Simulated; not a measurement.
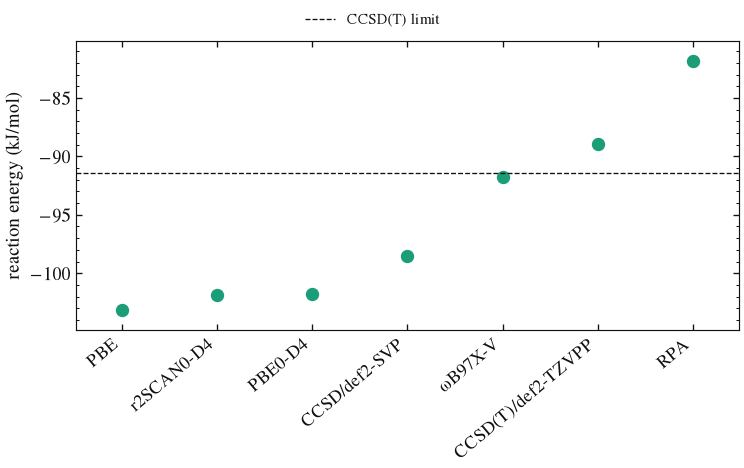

Electronic reaction energy of C₂H₇Sb (C[CH2][SbH2]) + AlH₂F ([F][AlH2]) → AlSbH₃F ([F][AlH][SbH2]) + C₂H₆ (CC) (SMILES in brackets) at several levels (functionals in def2-TZVPP unless a basis is named), isolated molecules at PBE0-D4 triple-zeta geometries, minima by their frequencies, no zero-point or thermal terms. The line is frozen-core CCSD(T) at the basis limit (MP2 extrapolated from triple and quadruple zeta, plus CCSD(T) less MP2 in a smaller set). RPA holds a correlation term that converges slowly with the basis, so part of the distance to the limit is basis error. No dispersion term is added to PBE. The distance of CCSD/def2-SVP and CCSD(T)/def2-TZVPP to the limit includes basis error. Core potentials past Kr.

Question: Which level comes closest to the line (CCSD(T) limit), and which misses most?

Answer: Closest ωB97X-V (−91.7 kJ/mol), against −91.4 kJ/mol; farthest PBE (−103.1 kJ/mol).

Question: Give the values.

Answer:
```csv
level,kJ/mol,less CCSD(T) limit
PBE,−103.1,−11.7
r2SCAN0-D4,−101.8,−10.5
PBE0-D4,−101.8,−10.4
CCSD/def2-SVP,−98.6,−7.2
ωB97X-V,−91.7,−0.4
CCSD(T)/def2-TZVPP,−88.9,2.4
RPA,−81.8,9.5
CCSD(T) limit,−91.4,0.0
```

Note: outer-core shells are correlated without core-valence functions, which makes the correlated values less sure; spin-orbit coupling is left out, and with Sb it can shift these values.
